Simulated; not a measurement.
**Run report: C₅H₁₃Al, single-point calculation**

The run: single-point calculation of C₅H₁₃Al, multiplicity 4. Method and program: UKS B97/def2-SVPD.

The geometry was changed on purpose from one at this level: PBE0-D4/def2-SVP.

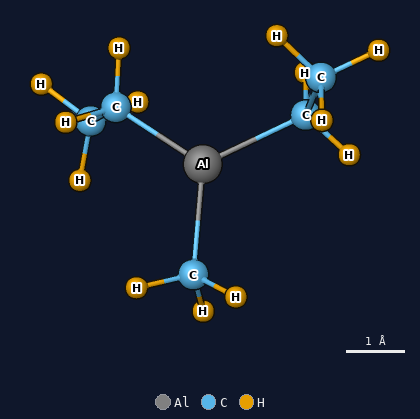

*The structure (ball-and-stick view, seen at a tilt). Sticks mark near contacts.*

### Input file
```yaml
crystal:
  periodic: [false, false, false]
  atoms:
    - {symbol: Al, position_ang: [-0.183844, -0.341374, 0.033653]}
    - {symbol: C, position_ang: [1.813497, -0.369254, -0.042953]}
    - {symbol: C, position_ang: [2.416576, -0.345583, 1.438144]}
    - {symbol: H, position_ang: [2.107646, 0.497624, -0.569993]}
    - {symbol: H, position_ang: [2.173097, -1.246346, -0.468494]}
    - {symbol: H, position_ang: [3.533160, -0.369550, 1.406469]}
    - {symbol: H, position_ang: [2.069827, 0.539404, 1.963623]}
    - {symbol: H, position_ang: [2.133988, -1.247782, 2.037696]}
    - {symbol: C, position_ang: [-1.117005, 1.306904, 0.044783]}
    - {symbol: C, position_ang: [-1.688891, 1.734137, -1.351022]}
    - {symbol: H, position_ang: [-0.590900, 2.133447, 0.422284]}
    - {symbol: H, position_ang: [-1.988708, 1.277443, 0.680557]}
    - {symbol: H, position_ang: [-2.184433, 2.760462, -1.391724]}
    - {symbol: H, position_ang: [-0.835766, 1.883034, -2.075830]}
    - {symbol: H, position_ang: [-2.341941, 1.011687, -1.868038]}
    - {symbol: C, position_ang: [-1.181938, -2.070141, 0.020051]}
    - {symbol: H, position_ang: [-1.360353, -2.427559, -1.008918]}
    - {symbol: H, position_ang: [-2.159069, -1.946386, 0.438737]}
    - {symbol: H, position_ang: [-0.660375, -2.931895, 0.470526]}
basis:
  gaussian: {orbitals: def2-SVPD}
magnetization: {spin_polarized: true, initial_magnetization: 3}
hamiltonian: {xc: {name: B97}}
output: {forces: true}
```

Command:
```bash
dft run in.yaml --threads 2 --pin off --events-out ev --progress --plain --max-ram 32768MiB --backend cuda --devices 0, --max-vram 18GiB
```

### Output
```
Error: a molecule whose nuclei and cores have a total charge of 56 cannot have a net charge of 0 together with 3 unpaired electrons
```

### What the run reported

- outcome: refused by the program
- hardware: 2 CPU threads and a GPU, shared host

### What went wrong

A setting was made wrong on purpose: the charge and multiplicity don't fit the number of electrons. The program refused the input: “a molecule whose nuclei and cores have a total charge of 56 cannot have a net charge of 0 together with 3 unpaired electrons”

Timing: the run behind this (19 atoms in its input) lasted 0.05 s of wall time on one NVIDIA H100 GPU, with 2 threads of AMD EPYC 7R13. The machine and GPU were shared, so the time is rough. The program was a development build.
